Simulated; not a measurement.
A ladder of methods for SiH3F (SMILES F[SiH3])

SiH3F has 5 atoms, charge 0, and is taken as a singlet. SMILES: `F[SiH3]`. The shape was relaxed beforehand at PBE0/def2-SVP.

```xyz
5

F    -1.2947    0.1656    0.8716
Si    0.0435   -0.0194   -0.0309
H    -0.3641   -0.1939   -1.4524
H     0.7765   -1.2230    0.4498
H     0.8888    1.1971    0.1204
```

Quantity: the dissociation energy of the Si2–F1 bond into doublet SiH3 and doublet F (shapes relaxed at PBE0/def2-SVP, no zero-point term), in eV. The values are calculated.

```csv
level,kind,program,value (eV),less CCSD(T)/def2-TZVPP,CPU time (all runs)
HF/def2-TZVPP,Hartree–Fock,unnamed code,4.95,-1.52,0.73 s
SVWN5/def2-TZVPP,LDA,unnamed code,7.41,+0.94,1.1 s
BLYP/def2-TZVPP,GGA,unnamed code,6.49,+0.02,1.9 s
r2SCAN/def2-TZVPP,meta-GGA,unnamed code,6.42,-0.05,4.3 s
B3LYP/def2-TZVPP,global hybrid,unnamed code,6.45,-0.02,2.1 s
PBE0-D4/def2-TZVPP,global hybrid,unnamed code,6.35,-0.12,2 s
CAM-B3LYP/def2-TZVPP,range-separated hybrid,unnamed code,6.58,+0.11,2.5 s
B2PLYP/def2-TZVPP,double hybrid,unnamed code,6.54,+0.07,3.4 s
CCSD(T)/def2-TZVPP,coupled cluster or CI,unnamed code,6.47,0.00,6.6 s
```

Differences are taken from CCSD(T)/def2-TZVPP for orientation; it has basis-set and higher-order errors of its own. The values span 4.95 to 7.41 eV. Hartree–Fock misses the correlation of the electron pair that is broken and comes out low. Measured bond enthalpies also hold zero-point and thermal terms, a few tenths of an eV less. CPU times are rough (shared hosts): they show what a rung costs within a factor of a few.

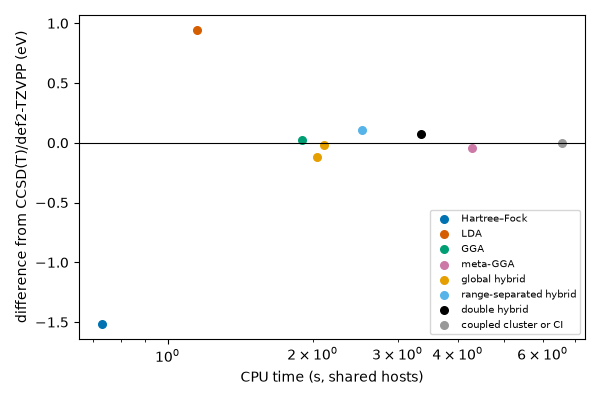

Difference from CCSD(T)/def2-TZVPP against processor time, one point a level.

Hardware for the timed runs behind this: one thread of Arm Neoverse V2. The machines were shared with other jobs. The program was a development build.
